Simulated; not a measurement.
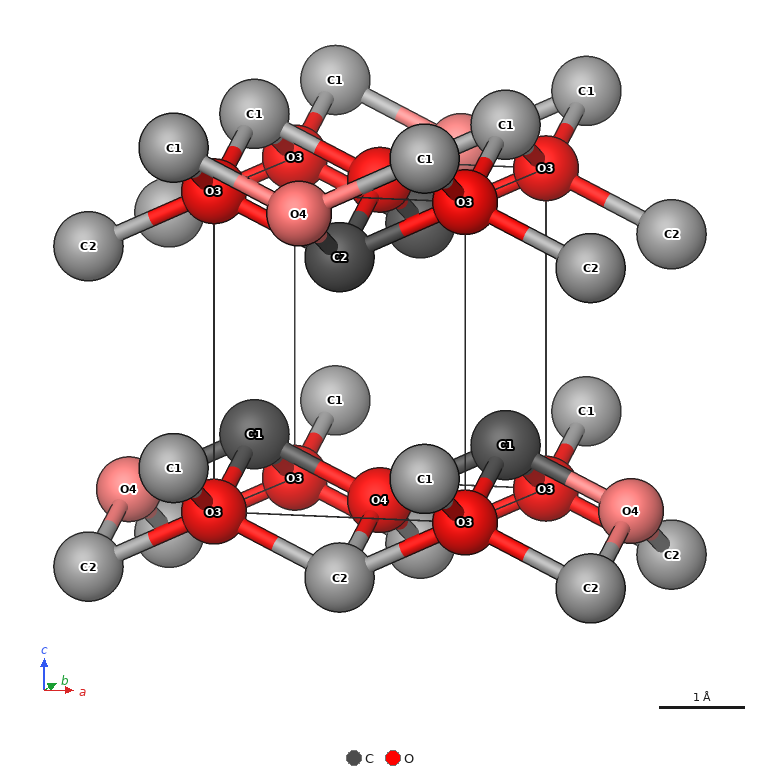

**Figure 1.** The starting structure (ball-and-stick view of the cell of the calculation, seen slightly off an axis; neighbours outside the cell are drawn fainter; atoms are numbered from 1 in the order of the input). Near neighbours in the crystal (not all of them lie inside the picture): C has 4 O at 1.72 Å; O has 4 C at 1.72 Å.

CO: geometry relaxation (part 1 of 2)

CO (4 atoms in the cell), computed with DFT, PBE, plane waves, PAW, no spin polarisation.

The structure was made by swapping elements on the sites of another compound; it need not be a known phase. Figures and captions count atoms from 1; the log counts them from 0 in places.

## Input
```yaml
crystal:
  lattice:
    - [3.1217318116, 0.0, 0.0]
    - [0.0, 3.1217318116, 0.0]
    - [0.0, 0.0, 3.8263725419]
  atoms:
    - { symbol: C, position: [0.0, 0.5, 0.188744821] }
    - { symbol: C, position: [0.5, 0.0, 0.811255179] }
    - { symbol: O, position: [0.0, 0.0, 0.0] }
    - { symbol: O, position: [0.5, 0.5, 0.0] }
basis:
  ecutwfc: 420
kpoints:
  mp_grid: { grid: [14, 14, 12] }
hamiltonian:
  xc: pbe
scf:
  occupations: { method: cold, width: 0.025 }
output:
  forces: true
  eigenvalues: true
  stress: true
relax:
  adjacent_minimum: "off"
  f_tol: 0.01
  max_steps: 80
  cell: { stress_tol: 0.05 }
accuracy: medium
```

Command:
```bash
dft run input.yaml --threads 1 --pin off --max-ram 2560MiB --backend cpu --events-out ev --progress --plain --runs-dir out
```

## What the program printed
```
Engine: dft, aarch64-unknown-linux-gnu
Pseudopotentials: kind: paw
Pseudopotential: C, paw, valence charge 4, recommended cutoff 420 eV (normal), C.paw
Pseudopotential: O, paw, valence charge 6, recommended cutoff 420 eV (normal), O.paw
Functional definition: PBE
  parameter kappa = 0.804
  parameter beta = 0.06672455060314922
  exchange = pbe_x(kappa = kappa, mu = beta*pi^2/3)
  correlation = pbe_c(beta = beta)
Crystal: 4 atoms, lattice volume = 37.289 Å³
Basis set: ecut = 420 eV, 733 PW (Γ), exchange–correlation on 48×48×54 points (8 copies of the dense FFT grid, shifted against one another)
Bands: 14, of which v1, the nominal top of the filled ones, is band 10 counted from 1 (9 counted from 0)
Symmetry: 16 space group operations
Space group: P4/nmm (ITA 129), of the structure as read, at distance tolerance 3.3e-5 Å
k-points: 252 of 2352
Non-local potential: C, projectors of the file, l = 0: 2, l = 1: 2, l = 2: 1
Non-local potential: O, projectors of the file, l = 0: 2, l = 1: 2, l = 2: 1
PAW form: soft (Blöchl's): semilocal exchange-correlation on the pseudo side does not see the compensation charge
PAW one-centre angular grid: C, 110 points (default); XC on 64 Gauss nodes
PAW one-centre angular grid: O, 110 points (default); XC on 64 Gauss nodes
Initial density: superposition of atomic densities (neutral atoms: chi_scale 0, normalization atom), corrected by the library's trained network
Initial wavefunctions: pseudopotential atomic-orbital guess
Functional: x = pbe(κ = 0.804, μ = 0.2195149727645171), c = pbe(β = 0.06672455060314922)
SCF iter   1: F=—  HF=-1624.127919 eV  |F-HF|=—  |Δ(HF+E_count)|=         —  Δρ=3.03e-2  dr2=2.97e-1  ethr=1.77e-3  ⟨swp⟩=5.2  Hψ=17195  notcnv=0
preconditioner: auto → LDOS  [metal: Δε(μ)=0.009 eV  Ē_g=12.944 eV  σ=0.025 eV  W_gap=0.27  n_scr=6 (ndim 8)  ℏωp=27.2 eV  f_vac=0.026  D(μ)=1.52/eV (n_scr^D=14)  β→1.0]
SCF iter   2: F=—  HF=-1624.077085 eV  |F-HF|=—  |Δ(HF+E_count)|=   5.08e-2  S|Δr|=    0.00e0  Δρ=1.11e-2  dr2=3.04e-2  ethr=1.49e-3  ⟨swp⟩=2.0  Hψ=6536  notcnv=0
preconditioner: auto → none  [metal: Δε(μ)=0.001 eV  Ē_g=13.020 eV  σ=0.025 eV  W_gap=0.03  n_scr=6 (ndim 8)  ℏωp=27.2 eV  f_vac=0.004  D(μ)=2.49/eV (n_scr^D=28)  β→0.5]
SCF iter   3: F=—  HF=-1624.073200 eV  |F-HF|=—  |Δ(HF+E_count)|=   3.89e-3  S|Δr|=    0.00e0  Δρ=4.66e-3  dr2=9.07e-3  ethr=1.52e-4  ⟨swp⟩=2.0  Hψ=6154  notcnv=0
SCF iter   4: F=—  HF=-1624.071296 eV  |F-HF|=—  |Δ(HF+E_count)|=   1.90e-3  S|Δr|=    0.00e0  Δρ=7.14e-4  dr2=1.12e-4  ethr=4.53e-5  ⟨swp⟩=2.1  Hψ=6333  notcnv=0
SCF iter   5: F=—  HF=-1624.071346 eV  |F-HF|=—  |Δ(HF+E_count)|=   5.02e-5  S|Δr|=    0.00e0  Δρ=1.11e-4  dr2=3.38e-6  ethr=5.62e-7  ⟨swp⟩=2.3  Hψ=6352  notcnv=0
SCF iter   6: F=—  HF=-1624.071313 eV  |F-HF|=—  |Δ(HF+E_count)|=   3.32e-5  S|Δr|=    0.00e0  Δρ=1.08e-5  dr2=1.67e-8  ethr=5.00e-10  ⟨swp⟩=3.3  Hψ=14722  notcnv=0
SCF iter   7: F=-1624.071313 eV  HF=-1624.071313 eV  |F-HF|=1.91e-11  |Δ(HF+E_count)|=   1.31e-8  S|Δr|=    0.00e0  Δρ=1.07e-6  dr2=2.64e-10  ethr=8.34e-11  ⟨swp⟩=1.8  Hψ=11139  notcnv=0
SCF 1 converged in 7 iterations: F = -1624.071313 eV  dr2 = 2.64e-10
  greatest PAW one-centre occupation: 0.874 electrons in one spin orbital (limit 2), on the O atom at site 3 (counted from 0), in its partial waves of l = 0
relax step   1: F+E_penalty+E_count = -1624.07131288 eV  Δ(F+E_penalty+E_count) = +0.000e0 eV  max|allowed force component| = 5.665e-2 eV/Å  Δτ_max = 0.0000 Å  P = +0.216 GPa  Ω = 37.289 Å³  (7 SCF iters, dr2 threshold 1.00e-7 eV, accepted)
Crystal: 4 atoms, lattice volume = 36.799 Å³
Initial density: handed on by an earlier stage of this run
Initial wavefunctions: those handed on with the density
iter 1 solved again at ethr=1.34e-5 eV; its pass at ethr=3.10e-3 eV (dr2=2.67e-3 eV) is discarded
SCF iter   1: F=—  HF=-1624.075976 eV  |F-HF|=—  |Δ(HF+E_count)|=         —  Δρ=3.71e-3  dr2=2.68e-3  ethr=1.34e-5  ⟨swp⟩=1.4  Hψ=25592  notcnv=0
preconditioner: auto → none  [metal: Δε(μ)=0.009 eV  Ē_g=13.029 eV  σ=0.025 eV  W_gap=0.27  n_scr=6 (ndim 8)  ℏωp=27.4 eV  f_vac=0.000  D(μ)=2.18/eV (n_scr^D=18)]
SCF iter   2: F=—  HF=-1624.075495 eV  |F-HF|=—  |Δ(HF+E_count)|=   4.81e-4  S|Δr|=    0.00e0  Δρ=1.74e-3  dr2=5.42e-4  ethr=1.34e-5  ⟨swp⟩=2.7  Hψ=5477  notcnv=0
SCF iter   3: F=—  HF=-1624.075413 eV  |F-HF|=—  |Δ(HF+E_count)|=   8.16e-5  S|Δr|=    0.00e0  Δρ=2.02e-4  dr2=7.52e-6  ethr=2.71e-6  ⟨swp⟩=2.1  Hψ=4903  notcnv=0
SCF iter   4: F=—  HF=-1624.075380 eV  |F-HF|=—  |Δ(HF+E_count)|=   3.36e-5  S|Δr|=    0.00e0  Δρ=4.81e-5  dr2=2.17e-7  ethr=2.00e-9  ⟨swp⟩=6.4  Hψ=17059  notcnv=0
SCF iter   5: F=-1624.075380 eV  HF=-1624.075380 eV  |F-HF|=5.99e-9  |Δ(HF+E_count)|=   2.01e-7  S|Δr|=    0.00e0  Δρ=5.82e-6  dr2=7.84e-9  ethr=1.09e-9  ⟨swp⟩=2.1  Hψ=12498  notcnv=0
SCF 2 converged in 5 iterations: F = -1624.075380 eV  dr2 = 7.84e-9
relax step   2: F+E_penalty+E_count = -1624.07537994 eV  Δ(F+E_penalty+E_count) = -4.067e-3 eV  max|allowed force component| = 1.526e-2 eV/Å  Δτ_max = 0.0114 Å  P = +0.261 GPa  Ω = 36.799 Å³  energy of the carried Pulay correction = +2.769e-3 eV  (5 SCF iters, dr2 threshold 4.00e-7 eV, accepted)
Crystal: 4 atoms, lattice volume = 36.747 Å³
iter 1 solved again at ethr=4.43e-7 eV; its pass at ethr=3.10e-3 eV (dr2=8.85e-5 eV) is discarded
SCF iter   1: F=—  HF=-1624.075821 eV  |F-HF|=—  |Δ(HF+E_count)|=         —  Δρ=6.65e-4  dr2=9.43e-5  ethr=4.43e-7  ⟨swp⟩=2.2  Hψ=25216  notcnv=0
preconditioner: auto → none  [metal: Δε(μ)=0.008 eV  Ē_g=13.007 eV  σ=0.025 eV  W_gap=0.24  n_scr=6 (ndim 8)  ℏωp=27.4 eV  f_vac=0.000  D(μ)=1.88/eV (n_scr^D=18)]
SCF iter   2: F=—  HF=-1624.075770 eV  |F-HF|=—  |Δ(HF+E_count)|=   5.10e-5  S|Δr|=    0.00e0  Δρ=3.07e-4  dr2=2.03e-5  ethr=4.43e-7  ⟨swp⟩=2.0  Hψ=4662  notcnv=0
SCF iter   3: F=-1624.075766 eV  HF=-1624.075766 eV  |F-HF|=1.15e-9  |Δ(HF+E_count)|=   3.89e-6  S|Δr|=    0.00e0  Δρ=2.52e-5  dr2=9.61e-8  ethr=1.88e-9  ⟨swp⟩=4.1  Hψ=17008  notcnv=0
SCF 3 converged in 3 iterations: F = -1624.075766 eV  dr2 = 9.61e-8
relax step   3: F+E_penalty+E_count = -1624.07576622 eV  Δ(F+E_penalty+E_count) = -3.863e-4 eV  max|allowed force component| = 1.009e-2 eV/Å  Δτ_max = 0.0017 Å  P = +0.145 GPa  Ω = 36.747 Å³  energy of the carried Pulay correction = +3.064e-3 eV  (3 SCF iters, dr2 threshold 3.77e-7 eV, accepted)
Crystal: 4 atoms, lattice volume = 36.834 Å³
iter 1 solved again at ethr=9.98e-7 eV; its pass at ethr=3.10e-3 eV (dr2=2.00e-4 eV) is discarded
SCF iter   1: F=—  HF=-1624.075311 eV  |F-HF|=—  |Δ(HF+E_count)|=         —  Δρ=7.25e-4  dr2=1.89e-4  ethr=9.98e-7  ⟨swp⟩=2.5  Hψ=23976  notcnv=0
preconditioner: auto → none  [metal: Δε(μ)=0.011 eV  Ē_g=12.981 eV  σ=0.025 eV  W_gap=0.31  n_scr=6 (ndim 8)  ℏωp=27.4 eV  f_vac=0.001  D(μ)=2.10/eV (n_scr^D=18)]
SCF iter   2: F=—  HF=-1624.075273 eV  |F-HF|=—  |Δ(HF+E_count)|=   3.82e-5  S|Δr|=    0.00e0  Δρ=2.91e-4  dr2=2.69e-5  ethr=9.47e-7  ⟨swp⟩=1.5  Hψ=4178  notcnv=0
SCF iter   3: F=—  HF=-1624.075230 eV  |F-HF|=—  |Δ(HF+E_count)|=   4.33e-5  S|Δr|=    0.00e0  Δρ=6.29e-5  dr2=1.34e-6  ethr=1.34e-7  ⟨swp⟩=1.8  Hψ=4359  notcnv=0
SCF iter   4: F=-1624.075230 eV  HF=-1624.075230 eV  |F-HF|=1.17e-8  |Δ(HF+E_count)|=   2.38e-7  S|Δr|=    0.00e0  Δρ=1.23e-5  dr2=1.53e-8  ethr=3.96e-10  ⟨swp⟩=3.1  Hψ=13781  notcnv=0
SCF 4 converged in 4 iterations: F = -1624.075230 eV  dr2 = 1.53e-8
relax step   4: F+E_penalty+E_count = -1624.07522966 eV  Δ(F+E_penalty+E_count) = +5.366e-4 eV  max|allowed force component| = 2.958e-2 eV/Å  Δτ_max = 0.0016 Å  P = -0.095 GPa  Ω = 36.834 Å³  energy of the carried Pulay correction = +2.572e-3 eV  (4 SCF iters, dr2 threshold 7.93e-8 eV, rejected (line search))
Crystal: 4 atoms, lattice volume = 36.800 Å³
iter 1 solved again at ethr=4.08e-7 eV; its pass at ethr=3.10e-3 eV (dr2=8.16e-5 eV) is discarded
SCF iter   1: F=—  HF=-1624.075543 eV  |F-HF|=—  |Δ(HF+E_count)|=         —  Δρ=5.12e-4  dr2=7.52e-5  ethr=4.08e-7  ⟨swp⟩=2.5  Hψ=23806  notcnv=0
preconditioner: auto → none  [metal: Δε(μ)=0.010 eV  Ē_g=12.988 eV  σ=0.025 eV  W_gap=0.27  n_scr=6 (ndim 8)  ℏωp=27.4 eV  f_vac=0.000  D(μ)=1.88/eV (n_scr^D=18)]
SCF iter   2: F=—  HF=-1624.075495 eV  |F-HF|=—  |Δ(HF+E_count)|=   4.80e-5  S|Δr|=    0.00e0  Δρ=2.12e-4  dr2=1.13e-5  ethr=3.76e-7  ⟨swp⟩=1.3  Hψ=3910  notcnv=0
SCF iter   3: F=—  HF=-1624.075492 eV  |F-HF|=—  |Δ(HF+E_count)|=   3.68e-6  S|Δr|=    0.00e0  Δρ=3.60e-5  dr2=4.07e-7  ethr=5.65e-8  ⟨swp⟩=1.9  Hψ=4387  notcnv=0
SCF iter   4: F=—  HF=-1624.075492 eV  |F-HF|=—  |Δ(HF+E_count)|=   1.21e-7  S|Δr|=    0.00e0  Δρ=7.52e-6  dr2=7.77e-9  ethr=2.03e-9  ⟨swp⟩=2.3  Hψ=5111  notcnv=0
SCF iter   5: F=—  HF=-1624.075492 eV  |F-HF|=—  |Δ(HF+E_count)|=   4.45e-9  S|Δr|=    0.00e0  Δρ=1.57e-6  dr2=6.28e-10  ethr=3.88e-11  ⟨swp⟩=2.0  Hψ=5428  notcnv=0
SCF iter   6: F=-1624.075492 eV  HF=-1624.075492 eV  |F-HF|=4.09e-12  |Δ(HF+E_count)|=  1.41e-10  S|Δr|=    0.00e0  Δρ=1.87e-7  dr2=6.73e-12  ethr=1.00e-12  ⟨swp⟩=3.0  Hψ=13832  notcnv=0
SCF 5 converged in 6 iterations: F = -1624.075492 eV  dr2 = 6.73e-12
relax step   5: F+E_penalty+E_count = -1624.07549157 eV  Δ(F+E_penalty+E_count) = +2.747e-4 eV  max|allowed force component| = 1.578e-4 eV/Å  Δτ_max = 0.0001 Å  P = -0.001 GPa  Ω = 36.800 Å³  energy of the carried Pulay correction = +2.765e-3 eV  (6 SCF iters, accepted)
Initial wavefunctions: pseudopotential atomic-orbital guess (no wavefunctions were taken with the density)
iter 1 solved again at ethr=9.74e-8 eV; its pass at ethr=3.10e-3 eV (dr2=1.95e-5 eV) is discarded
SCF iter   1: F=—  HF=-1624.072904 eV  |F-HF|=—  |Δ(HF+E_count)|=         —  Δρ=1.50e-4  dr2=1.07e-6  ethr=9.74e-8  ⟨swp⟩=3.1  Hψ=26857  notcnv=0
preconditioner: auto → none  [metal: Δε(μ)=0.009 eV  Ē_g=12.990 eV  σ=0.025 eV  W_gap=0.26  n_scr=6 (ndim 8)  ℏωp=27.4 eV  f_vac=0.001  D(μ)=1.87/eV (n_scr^D=18)]
SCF iter   2: F=—  HF=-1624.072871 eV  |F-HF|=—  |Δ(HF+E_count)|=   3.26e-5  S|Δr|=    0.00e0  Δρ=7.10e-5  dr2=2.22e-7  ethr=5.35e-9  ⟨swp⟩=2.1  Hψ=6055  notcnv=0
SCF iter   3: F=—  HF=-1624.072872 eV  |F-HF|=—  |Δ(HF+E_count)|=   9.16e-7  S|Δr|=    0.00e0  Δρ=7.94e-6  dr2=2.98e-9  ethr=1.11e-9  ⟨swp⟩=2.6  Hψ=5889  notcnv=0
SCF iter   4: F=—  HF=-1624.072872 eV  |F-HF|=—  |Δ(HF+E_count)|=   1.55e-8  S|Δr|=    0.00e0  Δρ=9.66e-7  dr2=9.76e-11  ethr=1.49e-11  ⟨swp⟩=2.0  Hψ=6051  notcnv=0
SCF iter   5: F=-1624.072872 eV  HF=-1624.072872 eV  |F-HF|=0.00e0  |Δ(HF+E_count)|=  2.37e-10  S|Δr|=    0.00e0  Δρ=8.95e-8  dr2=2.43e-12  ethr=1.00e-12  ⟨swp⟩=4.0  Hψ=11774  notcnv=0
SCF 6 converged in 5 iterations: F = -1624.072872 eV  dr2 = 2.43e-12
relax step   6: F+E_penalty+E_count = -1624.07287233 eV  Δ(F+E_penalty+E_count) = +2.619e-3 eV  max|allowed force component| = 1.072e-3 eV/Å  Δτ_max = 0.0000 Å  P = -0.126 GPa  Ω = 36.800 Å³  stress off target by 1.64e-1 GPa  SCF on the basis re-selected at this cell (its energy is not comparable with the rows above)  (5 SCF iters)
basis re-selected at this cell: Δ(F+E_penalty+E_count) = +2.619e-3 eV, ΔP = -0.124 GPa vs the last step (what re-selecting the basis moved, of the pressure what is left beyond the Pulay correction that the steps carried, after the strain that the cell walked since its last selection, with what the two solves' SCF thresholds leave and, on support functions, any second-order correction that the steps lacked; it is no measure of the basis error at this ecutwfc). This SCF's stress stands 1.64e-1 GPa from its target on what of the cell is left free (relax.cell.stress_tol is 5.00e-2 GPa) and its largest allowed force component is 1.07e-3 eV/Å (relax.f_tol is 1.00e-2 eV/Å): not within both, so this SCF does not close the relaxation
Crystal: 4 atoms, lattice volume = 36.624 Å³
Basis set: ecut = 420 eV, 717 PW (Γ), exchange–correlation on 48×48×54 points (8 copies of the dense FFT grid, shifted against one another)
iter 1 solved again at ethr=8.03e-7 eV; its pass at ethr=3.10e-3 eV (dr2=1.61e-4 eV) is discarded
SCF iter   1: F=—  HF=-1624.074090 eV  |F-HF|=—  |Δ(HF+E_count)|=         —  Δρ=9.63e-4  dr2=1.81e-4  ethr=8.03e-7  ⟨swp⟩=2.1  Hψ=25139  notcnv=0
preconditioner: auto → none  [metal: Δε(μ)=0.011 eV  Ē_g=13.002 eV  σ=0.025 eV  W_gap=0.30  n_scr=6 (ndim 8)  ℏωp=27.4 eV  f_vac=0.000  D(μ)=1.79/eV (n_scr^D=18)]
SCF iter   2: F=—  HF=-1624.074060 eV  |F-HF|=—  |Δ(HF+E_count)|=   3.03e-5  S|Δr|=    0.00e0  Δρ=4.45e-4  dr2=3.04e-5  ethr=8.03e-7  ⟨swp⟩=2.3  Hψ=4936  notcnv=0
SCF iter   3: F=—  HF=-1624.074026 eV  |F-HF|=—  |Δ(HF+E_count)|=   3.40e-5  S|Δr|=    0.00e0  Δρ=7.77e-5  dr2=8.84e-7  ethr=1.52e-7  ⟨swp⟩=2.3  Hψ=4932  notcnv=0
SCF iter   4: F=-1624.074026 eV  HF=-1624.074026 eV  |F-HF|=1.01e-8  |Δ(HF+E_count)|=   8.93e-8  S|Δr|=    0.00e0  Δρ=1.03e-5  dr2=1.28e-8  ethr=3.37e-10  ⟨swp⟩=5.5  Hψ=16385  notcnv=0
SCF 7 converged in 4 iterations: F = -1624.074026 eV  dr2 = 1.28e-8
relax step   7: F+E_penalty+E_count = -1624.07402569 eV  Δ(F+E_penalty+E_count) = -1.153e-3 eV  max|allowed force component| = 1.211e-4 eV/Å  Δτ_max = 0.0029 Å  P = -0.014 GPa  Ω = 36.624 Å³  energy of the carried Pulay correction = +1.063e-3 eV  (4 SCF iters, dr2 threshold 6.73e-8 eV, accepted)
iter 1 solved again at ethr=9.35e-8 eV; its pass at ethr=3.10e-3 eV (dr2=1.87e-5 eV) is discarded
SCF iter   1: F=—  HF=-1624.073010 eV  |F-HF|=—  |Δ(HF+E_count)|=         —  Δρ=5.31e-5  dr2=1.44e-7  ethr=9.35e-8  ⟨swp⟩=3.1  Hψ=26869  notcnv=0
preconditioner: auto → none  [metal: Δε(μ)=0.010 eV  Ē_g=13.000 eV  σ=0.025 eV  W_gap=0.27  n_scr=6 (ndim 8)  ℏωp=27.4 eV  f_vac=0.000  D(μ)=1.75/eV (n_scr^D=18)]
SCF iter   2: F=—  HF=-1624.072978 eV  |F-HF|=—  |Δ(HF+E_count)|=   3.21e-5  S|Δr|=    0.00e0  Δρ=2.48e-5  dr2=3.00e-8  ethr=7.20e-10  ⟨swp⟩=2.4  Hψ=6065  notcnv=0
SCF iter   3: F=—  HF=-1624.072978 eV  |F-HF|=—  |Δ(HF+E_count)|=   8.85e-8  S|Δr|=    0.00e0  Δρ=2.72e-6  dr2=3.88e-10  ethr=1.50e-10  ⟨swp⟩=2.5  Hψ=5802  notcnv=0
SCF iter   4: F=-1624.072978 eV  HF=-1624.072978 eV  |F-HF|=2.23e-11  |Δ(HF+E_count)|=   1.47e-9  S|Δr|=    0.00e0  Δρ=3.28e-7  dr2=1.38e-11  ethr=1.00e-12  ⟨swp⟩=4.3  Hψ=12231  notcnv=0
SCF 8 converged in 4 iterations: F = -1624.072978 eV  dr2 = 1.38e-11
relax step   8: F+E_penalty+E_count = -1624.07297788 eV  Δ(F+E_penalty+E_count) = +1.048e-3 eV  max|allowed force component| = 4.763e-4 eV/Å  Δτ_max = 0.0000 Å  P = -0.037 GPa  Ω = 36.624 Å³  stress off target by 5.43e-2 GPa  SCF on the basis re-selected at this cell (its energy is not comparable with the rows above)  (4 SCF iters)
basis re-selected at this cell: Δ(F+E_penalty+E_count) = +1.048e-3 eV, ΔP = -0.023 GPa vs the last step (what re-selecting the basis moved, of the pressure what is left beyond the Pulay correction that the steps carried, after the strain that the cell walked since its last selection, with what the two solves' SCF thresholds leave and, on support functions, any second-order correction that the steps lacked; it is no measure of the basis error at this ecutwfc). This SCF's stress stands 5.43e-2 GPa from its target on what of the cell is left free (relax.cell.stress_tol is 5.00e-2 GPa) and its largest allowed force component is 4.76e-4 eV/Å (relax.f_tol is 1.00e-2 eV/Å): not within both, so this SCF does not close the relaxation
```

The run behind this (4 atoms in its input) needed 91 s (wall time) on one thread of Arm Neoverse V1, with a peak memory of 0.4 GiB. The host was shared, and the program was a development build.
